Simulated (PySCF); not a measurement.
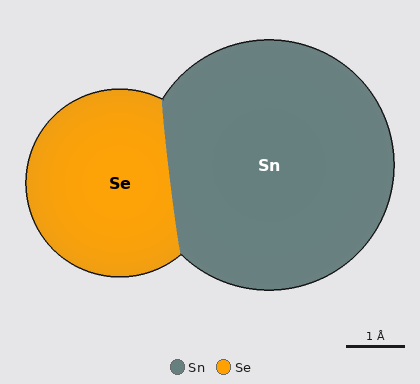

A diatomic species, drawn at its PBE0/3-21G (UKS) bond length. Charge +1, doublet. Singly occupied orbitals: π↑. Program: PySCF 2.14.0; non-relativistic.

Give the equilibrium distance, the harmonic wavenumber and the dissociation energy to ground-configuration atoms with CCSD(T)/3-21G (UHF); HF/3-21G (UHF); PBE/3-21G (UKS); PBE0/3-21G (UKS); r2SCAN/3-21G (UKS); r2SCANh/3-21G (UKS).

The species is SnSe(+).

```csv
level,r_e (Å),ω_e (cm⁻¹),D_e (eV)
CCSD(T)/3-21G (UHF),2.664,216,1.99
HF/3-21G (UHF),2.608,236,0.92
PBE/3-21G (UKS),2.629,228,2.98
PBE0/3-21G (UKS),2.600,239,2.58
r2SCAN/3-21G (UKS),2.610,234,2.80
r2SCANh/3-21G (UKS),2.601,238,2.67
```
